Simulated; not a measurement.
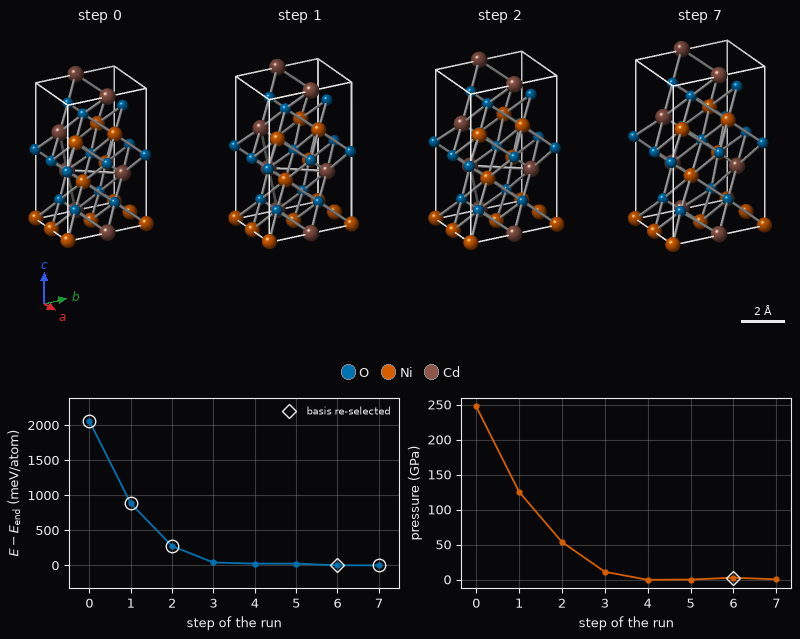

Frames of a relaxation of a crystal of CdNi2O3 (a generated structure, set up in P1) (coarse preliminary run), marked on the history of the run. A ball-and-stick model of the cell of the calculation (origin shifted), seen slightly off an axis.

Case: elements placed on the rock salt lattice with unlike neighbours.

Method: DFT r2SCAN, scalar-relativistic, plane waves, PAW. Set-up: plane-wave cutoff 500 eV; k-point mesh 3 × 3 × 2; occupations gaussian; smearing width 0.1 eV; mesh shifted by (0, 0, 0.5); collinear spin; cell and atoms relaxed; force threshold 0.04 eV/Å; at most 50 steps.

> Describe the path.

The run was cut off at its time limit before the relaxation converged, so the last structure is only a point on the way. After 6 accepted moves (7 points after the start) the energy has fallen by 2061 meV per atom. Largest force component: 6.8 eV/Å at the start, 0.012 eV/Å at the end. The pressure goes from 247.49 to 0.33 GPa. At 1 point the geometry stayed and the basis and grid were re-selected for the new cell (energy shift of 23.4 meV per atom at most each time). The atom that moves furthest relative to the cell is an O atom (0.18 Å along [3 2 3]). By element the largest moves are O 0.18 Å, Ni 0.09 Å, Cd 0.04 Å. The drawn cell changes as follows: a = b 5.315 → 6.209 Å (+16.8 %), c 6.509 → 7.603 Å (+16.8 %); the volume changes by +59.5 %. Near-neighbour distances that change, for instance: Cd–Ni 2.615 → 3.140 Å, Cd–Cd 2.618 → 3.115 Å, Cd–Ni 2.646 → 3.140 Å, Cd–Ni 2.622 → 3.108 Å. Among the angles between lasting bonds that change: O–Cd–O 88.9° → 96.7°, O–Ni–O 88.6° → 96.2°, O–Cd–O 90.8° → 83.3°. The space group (tolerance 0.01 Å) goes from P1 (No. 1) to C2/m (No. 12). From step 0 to 1: an O atom moves most (0.04 Å), volume +15.3 %, energy −1176 meV per atom. From step 1 to 2: an O atom moves most (0.04 Å), volume +14.6 %, energy −610 meV per atom. From step 2 to 7: an O atom moves most (0.10 Å), volume +20.8 %, energy −275 meV per atom.

```tsv
step	E − E(0), meV/atom	largest force component, eV/Å	pressure, GPa	volume, Å³/atom	note
0	0.00	6.8249	247.49	6.634	
1	-1175.78	3.2758	125.52	7.646	
2	-1785.47	1.4655	53.78	8.759	
3	-2020.15	0.4275	11.11	9.976	
4	-2036.33	0.0430	-0.35	10.468	
5	-2036.51	0.0043	0.01	10.451	
6	-2059.89	0.0084	2.65	10.451	same geometry, new basis
7	-2060.91	0.0116	0.33	10.579
```

The r2SCAN cell relaxation behind this (24 atoms in its input) was stopped at its time limit after 11 min of wall time on 4 threads of Arm Neoverse V2, with a peak memory of 2.3 GiB. Command: `dft run input.yaml --threads 4 --pin off --max-ram 9216MiB --backend cpu --events-out ev --progress --plain --runs-dir out`. The host was shared, and the program was a development build.
